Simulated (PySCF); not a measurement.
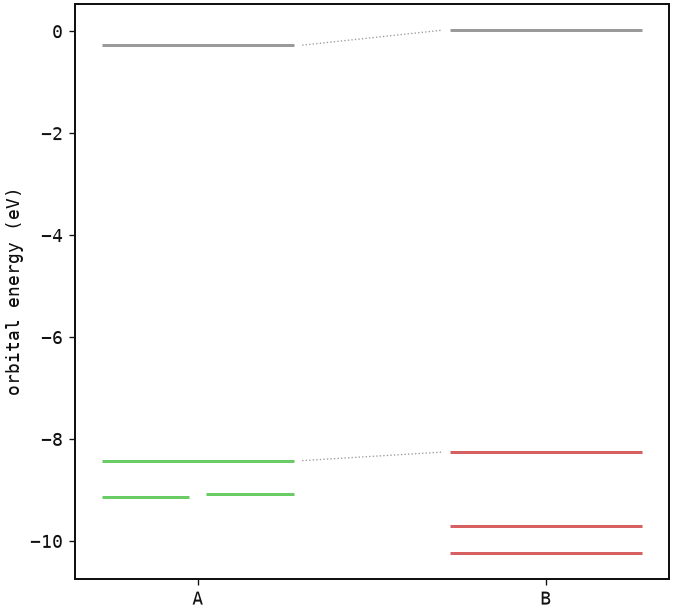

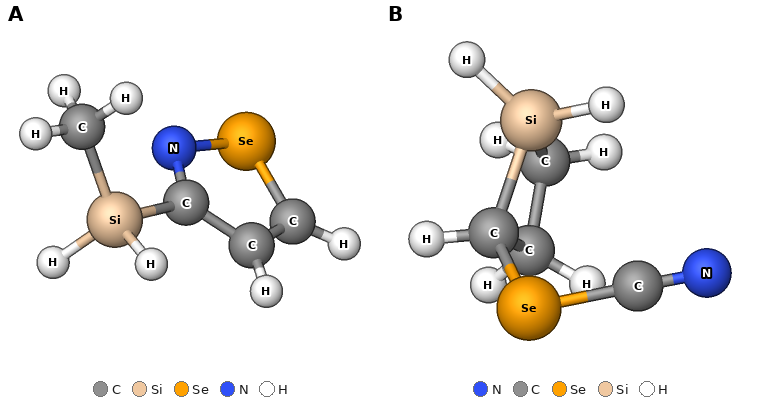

Related molecules: A is C₄H₇NSeSi, SMILES C[SiH2]c1cc[se]n1; B is C₄H₇NSeSi, SMILES N#C[Se][C@@H]1CC[SiH2]1. Frontier orbital energies, CAM-B3LYP/def2-SVPD with PySCF 2.14.0, at a GFN2-xTB geometry (no frequency check); drawn are at most three filled levels and, in grey, the LUMO with any level within 0.03 eV of it; dotted lines join the HOMOs and the LUMOs.

What does the change do to the frontier levels?

From A to B the HOMO rises by 0.17 eV and the LUMO rises by 0.29 eV, so the separation goes from 8.15 to 8.28 eV.

Limits of at least one run: empty levels above zero depend strongly on the basis; one conformer of a flexible molecule; spin-orbit coupling is left out, and with Se it can shift these levels and split any degenerate set; the tight-binding geometry is rougher than a DFT one and adds to the error.

Cost: two timed runs behind this (TDDFT CAM-B3LYP/def2-SVPD; inputs of 14 atoms) took 2 min of wall time each, on one thread of Arm Neoverse N1. The hosts were shared, so the times are rough.
